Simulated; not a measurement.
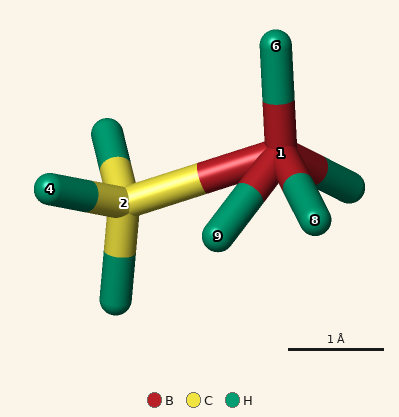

Figure 1. The input geometry (stick view, seen at a tilt; atoms are numbered from 1 in the order of the input). Bond lengths as drawn: B–C 1.78 Å, B–H 1.20 to 1.29 Å and C–H 1.10 Å.

# Run report: CH₇B, molecular dynamics (part 1 of 3)

The run: molecular dynamics of CH₇B. Method and program: RKS B3LYP-D4/def2-SVP.

It belongs to a series of runs on one base structure; here: dynamics from the highest image of the converged band. Figures and captions count atoms from 1; the log counts them from 0 in places.

### Input
```yaml
crystal:
  periodic: [false, false, false]
  atoms:
    - { symbol: B, position_ang: [-0.043298, -0.315123, 0.175601] }
    - { symbol: C, position_ang: [-0.012185, -0.010793, 1.928007] }
    - { symbol: H, position_ang: [-0.968563, -0.150074, 2.452518] }
    - { symbol: H, position_ang: [0.80061, -0.463493, 2.516948] }
    - { symbol: H, position_ang: [0.189594, 1.065993, 1.862064] }
    - { symbol: H, position_ang: [1.052025, -0.074565, -0.261786] }
    - { symbol: H, position_ang: [-1.062637, 0.157307, -0.254796] }
    - { symbol: H, position_ang: [-0.180911, -1.591599, 0.050033] }
    - { symbol: H, position_ang: [-0.124936, -1.189654, 1.08431] }
basis:
  gaussian: { orbitals: def2-SVP }
hamiltonian:
  xc: b3lyp
  dispersion: d4
md:
  timestep: 0.5
  n_steps: 200
  ensemble: nve
  temperature: 100.0
  initial_velocities: maxwell_boltzmann
  seed: 4754
```

Machine: 1 thread of Arm Neoverse V1, 24 GiB of memory available, shared host.

Launched with:
```bash
dft run input.yaml --threads 1 --pin off --max-ram 2048MiB --backend cpu --events-out ev --progress --plain --runs-dir out
```

### What the program printed
```
Engine: dft, aarch64-unknown-linux-gnu
Functional definition: B3LYP
  parameter a0 = 0.2
  parameter ax = 0.72
  parameter ac = 0.81
  exchange = (1 - a0 - ax)*slater_x + ax*b88_x + a0*exact_x
  correlation = (1 - ac)*vwn_rpa_c + ac*lyp_c
712 factors; integrals over basis functions are off by at most 4.6e-4 eV
mean field evaluation 1: about -1819.8812 eV, gradient 4.0e1 eV
mean field evaluation 2: about -1817.9731 eV, gradient 4.8e1 eV
mean field evaluation 4: about -1824.4538 eV, gradient 1.3e0 eV
mean field evaluation 8: about -1824.4582 eV, gradient 5.8e-3 eV
mean field -1824.45820890 eV, -67.0476025148 hartree, gradient 1.5e-5 eV, S^2 0.000000; 0 other end points of the search recorded, 0 dependent functions left out
the calculation of the forces begins
reference -1824.45842202 eV, -67.0476103471 hartree; 9, 9 occupied and 54, 54 virtual orbitals, 712 factors
md step     0: t =     0.00 fs  T =   100.0 K  F+E_penalty+E_count = -1824.60295086 eV  E_kin = 0.090482 eV  conserved = -1824.51246886 eV  (21 SCF iters)
these checks for a lower state are left out or cut short: starts, cluster_reference, orbital_swaps, neighbouring_geometries, increment
712 factors; integrals over basis functions are off by at most 4.6e-4 eV
mean field evaluation 16: about -1824.4557 eV, gradient 2.5e-2 eV
mean field -1824.45566596 eV, -67.0475090636 hartree, gradient 2.0e-5 eV, S^2 0.000000; 0 other end points of the search recorded, 0 dependent functions left out
the calculation of the forces begins
reference -1824.45587898 eV, -67.0475168918 hartree; 9, 9 occupied and 54, 54 virtual orbitals, 712 factors
md step     1: t =     0.50 fs  T =    97.2 K  F+E_penalty+E_count = -1824.60042939 eV  E_kin = 0.087991 eV  conserved = -1824.51243871 eV  (22 SCF iters)
[... from here on the SCF iterations and repeated set-up lines of each step are left out, up to the last step ...]
md step     2: t =     1.00 fs  T =    89.0 K  F+E_penalty+E_count = -1824.59289006 eV  E_kin = 0.080571 eV  conserved = -1824.51231928 eV  (22 SCF iters)
md step     3: t =     1.50 fs  T =    77.5 K  F+E_penalty+E_count = -1824.58225050 eV  E_kin = 0.070106 eV  conserved = -1824.51214484 eV  (22 SCF iters)
md step     4: t =     2.00 fs  T =    65.5 K  F+E_penalty+E_count = -1824.57125721 eV  E_kin = 0.059280 eV  conserved = -1824.51197727 eV  (20 SCF iters)
md step     5: t =     2.50 fs  T =    56.0 K  F+E_penalty+E_count = -1824.56252700 eV  E_kin = 0.050647 eV  conserved = -1824.51188036 eV  (20 SCF iters)
md step     6: t =     3.00 fs  T =    50.5 K  F+E_penalty+E_count = -1824.55757288 eV  E_kin = 0.045685 eV  conserved = -1824.51188748 eV  (20 SCF iters)
md step     7: t =     3.50 fs  T =    49.0 K  F+E_penalty+E_count = -1824.55629661 eV  E_kin = 0.044313 eV  conserved = -1824.51198410 eV  (20 SCF iters)
md step     8: t =     4.00 fs  T =    49.8 K  F+E_penalty+E_count = -1824.55720472 eV  E_kin = 0.045087 eV  conserved = -1824.51211812 eV  (20 SCF iters)
md step     9: t =     4.50 fs  T =    50.8 K  F+E_penalty+E_count = -1824.55819762 eV  E_kin = 0.045968 eV  conserved = -1824.51222955 eV  (20 SCF iters)
md step    10: t =     5.00 fs  T =    50.0 K  F+E_penalty+E_count = -1824.55749303 eV  E_kin = 0.045215 eV  conserved = -1824.51227829 eV  (23 SCF iters)
md step    11: t =     5.50 fs  T =    46.4 K  F+E_penalty+E_count = -1824.55426274 eV  E_kin = 0.042008 eV  conserved = -1824.51225519 eV  (23 SCF iters)
md step    12: t =     6.00 fs  T =    40.5 K  F+E_penalty+E_count = -1824.54879983 eV  E_kin = 0.036623 eV  conserved = -1824.51217680 eV  (20 SCF iters)
md step    13: t =     6.50 fs  T =    33.4 K  F+E_penalty+E_count = -1824.54228166 eV  E_kin = 0.030209 eV  conserved = -1824.51207266 eV  (20 SCF iters)
md step    14: t =     7.00 fs  T =    26.9 K  F+E_penalty+E_count = -1824.53631508 eV  E_kin = 0.024341 eV  conserved = -1824.51197371 eV  (20 SCF iters)
md step    15: t =     7.50 fs  T =    22.7 K  F+E_penalty+E_count = -1824.53244620 eV  E_kin = 0.020541 eV  conserved = -1824.51190500 eV  (20 SCF iters)
md step    16: t =     8.00 fs  T =    22.0 K  F+E_penalty+E_count = -1824.53175530 eV  E_kin = 0.019873 eV  conserved = -1824.51188229 eV  (20 SCF iters)
md step    17: t =     8.50 fs  T =    25.1 K  F+E_penalty+E_count = -1824.53459851 eV  E_kin = 0.022687 eV  conserved = -1824.51191104 eV  (20 SCF iters)
md step    18: t =     9.00 fs  T =    31.5 K  F+E_penalty+E_count = -1824.54052057 eV  E_kin = 0.028535 eV  conserved = -1824.51198550 eV  (21 SCF iters)
md step    19: t =     9.50 fs  T =    40.1 K  F+E_penalty+E_count = -1824.54835063 eV  E_kin = 0.036262 eV  conserved = -1824.51208879 eV  (21 SCF iters)
md step    20: t =    10.00 fs  T =    48.9 K  F+E_penalty+E_count = -1824.55647921 eV  E_kin = 0.044285 eV  conserved = -1824.51219399 eV  (22 SCF iters)
md step    21: t =    10.50 fs  T =    56.4 K  F+E_penalty+E_count = -1824.56329057 eV  E_kin = 0.051022 eV  conserved = -1824.51226878 eV  (23 SCF iters)
md step    22: t =    11.00 fs  T =    61.2 K  F+E_penalty+E_count = -1824.56766985 eV  E_kin = 0.055385 eV  conserved = -1824.51228472 eV  (22 SCF iters)
md step    23: t =    11.50 fs  T =    63.2 K  F+E_penalty+E_count = -1824.56943247 eV  E_kin = 0.057201 eV  conserved = -1824.51223100 eV  (22 SCF iters)
md step    24: t =    12.00 fs  T =    63.4 K  F+E_penalty+E_count = -1824.56947020 eV  E_kin = 0.057345 eV  conserved = -1824.51212553 eV  (22 SCF iters)
md step    25: t =    12.50 fs  T =    63.5 K  F+E_penalty+E_count = -1824.56945326 eV  E_kin = 0.057439 eV  conserved = -1824.51201436 eV  (22 SCF iters)
md step    26: t =    13.00 fs  T =    65.4 K  F+E_penalty+E_count = -1824.57111350 eV  E_kin = 0.059161 eV  conserved = -1824.51195288 eV  (22 SCF iters)
md step    27: t =    13.50 fs  T =    70.1 K  F+E_penalty+E_count = -1824.57540123 eV  E_kin = 0.063426 eV  conserved = -1824.51197572 eV  (22 SCF iters)
md step    28: t =    14.00 fs  T =    77.2 K  F+E_penalty+E_count = -1824.58196476 eV  E_kin = 0.069890 eV  conserved = -1824.51207500 eV  (22 SCF iters)
md step    29: t =    14.50 fs  T =    85.2 K  F+E_penalty+E_count = -1824.58927129 eV  E_kin = 0.077067 eV  conserved = -1824.51220381 eV  (22 SCF iters)
md step    30: t =    15.00 fs  T =    91.7 K  F+E_penalty+E_count = -1824.59531782 eV  E_kin = 0.083015 eV  conserved = -1824.51230260 eV  (22 SCF iters)
md step    31: t =    15.50 fs  T =    95.3 K  F+E_penalty+E_count = -1824.59854296 eV  E_kin = 0.086214 eV  conserved = -1824.51232903 eV  (22 SCF iters)
md step    32: t =    16.00 fs  T =    95.3 K  F+E_penalty+E_count = -1824.59848957 eV  E_kin = 0.086216 eV  conserved = -1824.51227382 eV  (22 SCF iters)
md step    33: t =    16.50 fs  T =    92.6 K  F+E_penalty+E_count = -1824.59597113 eV  E_kin = 0.083813 eV  conserved = -1824.51215770 eV  (22 SCF iters)
md step    34: t =    17.00 fs  T =    89.2 K  F+E_penalty+E_count = -1824.59277127 eV  E_kin = 0.080753 eV  conserved = -1824.51201787 eV  (22 SCF iters)
md step    35: t =    17.50 fs  T =    87.5 K  F+E_penalty+E_count = -1824.59107506 eV  E_kin = 0.079182 eV  conserved = -1824.51189309 eV  (22 SCF iters)
md step    36: t =    18.00 fs  T =    89.6 K  F+E_penalty+E_count = -1824.59286008 eV  E_kin = 0.081046 eV  conserved = -1824.51181367 eV  (22 SCF iters)
md step    37: t =    18.50 fs  T =    96.8 K  F+E_penalty+E_count = -1824.59941228 eV  E_kin = 0.087616 eV  conserved = -1824.51179647 eV  (22 SCF iters)
md step    38: t =    19.00 fs  T =   109.6 K  F+E_penalty+E_count = -1824.61105144 eV  E_kin = 0.099207 eV  conserved = -1824.51184424 eV  (22 SCF iters)
md step    39: t =    19.50 fs  T =   127.3 K  F+E_penalty+E_count = -1824.62708545 eV  E_kin = 0.115139 eV  conserved = -1824.51194660 eV  (22 SCF iters)
md step    40: t =    20.00 fs  T =   148.0 K  F+E_penalty+E_count = -1824.64597972 eV  E_kin = 0.133898 eV  conserved = -1824.51208187 eV  (22 SCF iters)
md step    41: t =    20.50 fs  T =   169.6 K  F+E_penalty+E_count = -1824.66571134 eV  E_kin = 0.153492 eV  conserved = -1824.51221955 eV  (22 SCF iters, 3 dispersion substeps)
md step    42: t =    21.00 fs  T =   190.0 K  F+E_penalty+E_count = -1824.68426272 eV  E_kin = 0.171938 eV  conserved = -1824.51232478 eV  (22 SCF iters, 3 dispersion substeps)
md step    43: t =    21.50 fs  T =   207.6 K  F+E_penalty+E_count = -1824.70017383 eV  E_kin = 0.187807 eV  conserved = -1824.51236714 eV  (22 SCF iters, 3 dispersion substeps)
md step    44: t =    22.00 fs  T =   221.8 K  F+E_penalty+E_count = -1824.71300984 eV  E_kin = 0.200677 eV  conserved = -1824.51233291 eV  (22 SCF iters, 3 dispersion substeps)
md step    45: t =    22.50 fs  T =   233.5 K  F+E_penalty+E_count = -1824.72355195 eV  E_kin = 0.211316 eV  conserved = -1824.51223637 eV  (22 SCF iters, 3 dispersion substeps)
md step    46: t =    23.00 fs  T =   244.7 K  F+E_penalty+E_count = -1824.73355085 eV  E_kin = 0.221431 eV  conserved = -1824.51212021 eV  (22 SCF iters, 3 dispersion substeps)
md step    47: t =    23.50 fs  T =   257.5 K  F+E_penalty+E_count = -1824.74505699 eV  E_kin = 0.233020 eV  conserved = -1824.51203699 eV  (22 SCF iters, 3 dispersion substeps)
md step    48: t =    24.00 fs  T =   273.6 K  F+E_penalty+E_count = -1824.75961070 eV  E_kin = 0.247590 eV  conserved = -1824.51202042 eV  (22 SCF iters, 3 dispersion substeps)
md step    49: t =    24.50 fs  T =   293.6 K  F+E_penalty+E_count = -1824.77772453 eV  E_kin = 0.265659 eV  conserved = -1824.51206535 eV  (22 SCF iters, 3 dispersion substeps)
md step    50: t =    25.00 fs  T =   317.0 K  F+E_penalty+E_count = -1824.79894076 eV  E_kin = 0.286804 eV  conserved = -1824.51213634 eV  (22 SCF iters, 3 dispersion substeps)
md step    51: t =    25.50 fs  T =   342.8 K  F+E_penalty+E_count = -1824.82234177 eV  E_kin = 0.310144 eV  conserved = -1824.51219804 eV  (22 SCF iters, 3 dispersion substeps)
md step    52: t =    26.00 fs  T =   370.1 K  F+E_penalty+E_count = -1824.84707765 eV  E_kin = 0.334837 eV  conserved = -1824.51224036 eV  (22 SCF iters, 3 dispersion substeps)
md step    53: t =    26.50 fs  T =   398.2 K  F+E_penalty+E_count = -1824.87253848 eV  E_kin = 0.360260 eV  conserved = -1824.51227879 eV  (22 SCF iters, 3 dispersion substeps)
md step    54: t =    27.00 fs  T =   426.4 K  F+E_penalty+E_count = -1824.89815586 eV  E_kin = 0.385823 eV  conserved = -1824.51233286 eV  (22 SCF iters, 3 dispersion substeps)
md step    55: t =    27.50 fs  T =   453.9 K  F+E_penalty+E_count = -1824.92312928 eV  E_kin = 0.410723 eV  conserved = -1824.51240612 eV  (22 SCF iters, 3 dispersion substeps)
md step    56: t =    28.00 fs  T =   479.5 K  F+E_penalty+E_count = -1824.94637223 eV  E_kin = 0.433890 eV  conserved = -1824.51248232 eV  (22 SCF iters, 3 dispersion substeps)
md step    57: t =    28.50 fs  T =   502.0 K  F+E_penalty+E_count = -1824.96673623 eV  E_kin = 0.454197 eV  conserved = -1824.51253903 eV  (22 SCF iters, 3 dispersion substeps)
md step    58: t =    29.00 fs  T =   520.3 K  F+E_penalty+E_count = -1824.98333763 eV  E_kin = 0.470776 eV  conserved = -1824.51256160 eV  (22 SCF iters, 3 dispersion substeps)
md step    59: t =    29.50 fs  T =   534.1 K  F+E_penalty+E_count = -1824.99577936 eV  E_kin = 0.483230 eV  conserved = -1824.51254931 eV  (22 SCF iters, 3 dispersion substeps)
md step    60: t =    30.00 fs  T =   543.4 K  F+E_penalty+E_count = -1825.00417728 eV  E_kin = 0.491666 eV  conserved = -1824.51251082 eV  (22 SCF iters, 3 dispersion substeps)
md step    61: t =    30.50 fs  T =   548.8 K  F+E_penalty+E_count = -1825.00905049 eV  E_kin = 0.496595 eV  conserved = -1824.51245542 eV  (22 SCF iters, 3 dispersion substeps)
md step    62: t =    31.00 fs  T =   551.3 K  F+E_penalty+E_count = -1825.01120223 eV  E_kin = 0.498816 eV  conserved = -1824.51238623 eV  (22 SCF iters, 3 dispersion substeps)
md step    63: t =    31.50 fs  T =   551.9 K  F+E_penalty+E_count = -1825.01169673 eV  E_kin = 0.499397 eV  conserved = -1824.51229935 eV  (22 SCF iters, 3 dispersion substeps)
md step    64: t =    32.00 fs  T =   552.3 K  F+E_penalty+E_count = -1825.01196000 eV  E_kin = 0.499770 eV  conserved = -1824.51218996 eV  (22 SCF iters, 3 dispersion substeps)
md step    65: t =    32.50 fs  T =   554.6 K  F+E_penalty+E_count = -1825.01386175 eV  E_kin = 0.501794 eV  conserved = -1824.51206821 eV  (22 SCF iters, 3 dispersion substeps)
md step    66: t =    33.00 fs  T =   560.5 K  F+E_penalty+E_count = -1825.01914759 eV  E_kin = 0.507178 eV  conserved = -1824.51196940 eV  (22 SCF iters, 3 dispersion substeps)
md step    67: t =    33.50 fs  T =   571.2 K  F+E_penalty+E_count = -1825.02873676 eV  E_kin = 0.516821 eV  conserved = -1824.51191602 eV  (22 SCF iters, 3 dispersion substeps)
md step    68: t =    34.00 fs  T =   587.3 K  F+E_penalty+E_count = -1825.04334123 eV  E_kin = 0.531391 eV  conserved = -1824.51195028 eV  (22 SCF iters, 3 dispersion substeps)
md step    69: t =    34.50 fs  T =   608.4 K  F+E_penalty+E_count = -1825.06260866 eV  E_kin = 0.550514 eV  conserved = -1824.51209461 eV  (22 SCF iters, 3 dispersion substeps)
md step    70: t =    35.00 fs  T =   632.3 K  F+E_penalty+E_count = -1825.08439757 eV  E_kin = 0.572076 eV  conserved = -1824.51232164 eV  (22 SCF iters, 3 dispersion substeps)
md step    71: t =    35.50 fs  T =   655.1 K  F+E_penalty+E_count = -1825.10528462 eV  E_kin = 0.592726 eV  conserved = -1824.51255862 eV  (22 SCF iters, 3 dispersion substeps)
md step    72: t =    36.00 fs  T =   673.1 K  F+E_penalty+E_count = -1825.12174811 eV  E_kin = 0.609038 eV  conserved = -1824.51270971 eV  (22 SCF iters, 3 dispersion substeps)
md step    73: t =    36.50 fs  T =   684.1 K  F+E_penalty+E_count = -1825.13163750 eV  E_kin = 0.618942 eV  conserved = -1824.51269520 eV  (22 SCF iters, 3 dispersion substeps)
md step    74: t =    37.00 fs  T =   688.4 K  F+E_penalty+E_count = -1825.13535073 eV  E_kin = 0.622855 eV  conserved = -1824.51249622 eV  (22 SCF iters, 3 dispersion substeps)
md step    75: t =    37.50 fs  T =   689.5 K  F+E_penalty+E_count = -1825.13606442 eV  E_kin = 0.623883 eV  conserved = -1824.51218160 eV  (22 SCF iters, 3 dispersion substeps)
md step    76: t =    38.00 fs  T =   692.7 K  F+E_penalty+E_count = -1825.13863937 eV  E_kin = 0.626747 eV  conserved = -1824.51189189 eV  (22 SCF iters, 3 dispersion substeps)
md step    77: t =    38.50 fs  T =   702.6 K  F+E_penalty+E_count = -1825.14748255 eV  E_kin = 0.635712 eV  conserved = -1824.51177041 eV  (22 SCF iters, 3 dispersion substeps)
md step    78: t =    39.00 fs  T =   721.2 K  F+E_penalty+E_count = -1825.16440277 eV  E_kin = 0.652525 eV  conserved = -1824.51187816 eV  (22 SCF iters, 3 dispersion substeps)
md step    79: t =    39.50 fs  T =   746.6 K  F+E_penalty+E_count = -1825.18769924 eV  E_kin = 0.675541 eV  conserved = -1824.51215845 eV  (22 SCF iters, 3 dispersion substeps)
md step    80: t =    40.00 fs  T =   774.2 K  F+E_penalty+E_count = -1825.21299560 eV  E_kin = 0.700516 eV  conserved = -1824.51247992 eV  (21 SCF iters, 3 dispersion substeps)
md step    81: t =    40.50 fs  T =   798.5 K  F+E_penalty+E_count = -1825.23520625 eV  E_kin = 0.722489 eV  conserved = -1824.51271729 eV  (21 SCF iters, 3 dispersion substeps)
md step    82: t =    41.00 fs  T =   815.3 K  F+E_penalty+E_count = -1825.25046528 eV  E_kin = 0.737660 eV  conserved = -1824.51280515 eV  (22 SCF iters, 3 dispersion substeps)
md step    83: t =    41.50 fs  T =   822.8 K  F+E_penalty+E_count = -1825.25719533 eV  E_kin = 0.744453 eV  conserved = -1824.51274186 eV  (22 SCF iters, 3 dispersion substeps)
md step    84: t =    42.00 fs  T =   821.9 K  F+E_penalty+E_count = -1825.25620597 eV  E_kin = 0.743641 eV  conserved = -1824.51256467 eV  (22 SCF iters, 3 dispersion substeps)
md step    85: t =    42.50 fs  T =   815.4 K  F+E_penalty+E_count = -1825.25015761 eV  E_kin = 0.737833 eV  conserved = -1824.51232498 eV  (22 SCF iters, 3 dispersion substeps)
md step    86: t =    43.00 fs  T =   807.5 K  F+E_penalty+E_count = -1825.24275691 eV  E_kin = 0.730680 eV  conserved = -1824.51207682 eV  (22 SCF iters, 3 dispersion substeps)
md step    87: t =    43.50 fs  T =   802.4 K  F+E_penalty+E_count = -1825.23788082 eV  E_kin = 0.726007 eV  conserved = -1824.51187348 eV  (22 SCF iters, 3 dispersion substeps)
md step    88: t =    44.00 fs  T =   803.4 K  F+E_penalty+E_count = -1825.23870619 eV  E_kin = 0.726942 eV  conserved = -1824.51176379 eV  (22 SCF iters, 3 dispersion substeps)
md step    89: t =    44.50 fs  T =   812.5 K  F+E_penalty+E_count = -1825.24692745 eV  E_kin = 0.735145 eV  conserved = -1824.51178228 eV  (22 SCF iters, 3 dispersion substeps)
md step    90: t =    45.00 fs  T =   829.2 K  F+E_penalty+E_count = -1825.26221912 eV  E_kin = 0.750282 eV  conserved = -1824.51193721 eV  (22 SCF iters, 3 dispersion substeps)
md step    91: t =    45.50 fs  T =   850.9 K  F+E_penalty+E_count = -1825.28212994 eV  E_kin = 0.769928 eV  conserved = -1824.51220197 eV  (22 SCF iters, 3 dispersion substeps)
md step    92: t =    46.00 fs  T =   873.1 K  F+E_penalty+E_count = -1825.30253453 eV  E_kin = 0.790020 eV  conserved = -1824.51251477 eV  (22 SCF iters, 3 dispersion substeps)
md step    93: t =    46.50 fs  T =   890.6 K  F+E_penalty+E_count = -1825.31864255 eV  E_kin = 0.805857 eV  conserved = -1824.51278572 eV  (22 SCF iters, 3 dispersion substeps)
md step    94: t =    47.00 fs  T =   899.1 K  F+E_penalty+E_count = -1825.32643276 eV  E_kin = 0.813519 eV  conserved = -1824.51291377 eV  (22 SCF iters, 3 dispersion substeps)
md step    95: t =    47.50 fs  T =   896.8 K  F+E_penalty+E_count = -1825.32421824 eV  E_kin = 0.811399 eV  conserved = -1824.51281904 eV  (22 SCF iters, 3 dispersion substeps)
md step    96: t =    48.00 fs  T =   885.6 K  F+E_penalty+E_count = -1825.31381315 eV  E_kin = 0.801321 eV  conserved = -1824.51249250 eV  (22 SCF iters, 3 dispersion substeps)
md step    97: t =    48.50 fs  T =   871.5 K  F+E_penalty+E_count = -1825.30055370 eV  E_kin = 0.788515 eV  conserved = -1824.51203880 eV  (22 SCF iters, 3 dispersion substeps)
md step    98: t =    49.00 fs  T =   862.0 K  F+E_penalty+E_count = -1825.29159383 eV  E_kin = 0.779933 eV  conserved = -1824.51166071 eV  (22 SCF iters, 3 dispersion substeps)
md step    99: t =    49.50 fs  T =   863.4 K  F+E_penalty+E_count = -1825.29279439 eV  E_kin = 0.781239 eV  conserved = -1824.51155566 eV  (20 SCF iters, 3 dispersion substeps)
md step   100: t =    50.00 fs  T =   877.5 K  F+E_penalty+E_count = -1825.30576944 eV  E_kin = 0.793987 eV  conserved = -1824.51178283 eV  (20 SCF iters, 3 dispersion substeps)
md step   101: t =    50.50 fs  T =   900.5 K  F+E_penalty+E_count = -1825.32700834 eV  E_kin = 0.814789 eV  conserved = -1824.51221941 eV  (21 SCF iters, 3 dispersion substeps)
md step   102: t =    51.00 fs  T =   925.1 K  F+E_penalty+E_count = -1825.34969746 eV  E_kin = 0.837048 eV  conserved = -1824.51264981 eV  (22 SCF iters, 3 dispersion substeps)
md step   103: t =    51.50 fs  T =   943.9 K  F+E_penalty+E_count = -1825.36696876 eV  E_kin = 0.854068 eV  conserved = -1824.51290077 eV  (22 SCF iters, 3 dispersion substeps)
md step   104: t =    52.00 fs  T =   952.3 K  F+E_penalty+E_count = -1825.37459927 eV  E_kin = 0.861686 eV  conserved = -1824.51291330 eV  (22 SCF iters, 3 dispersion substeps)
```

Timing: the B3LYP-D4/def2-SVP dynamics run behind this (9 atoms in its input) took 4.7 min of wall time on one thread of Arm Neoverse V1. The machine was shared, so the time is rough. The program was a development build.
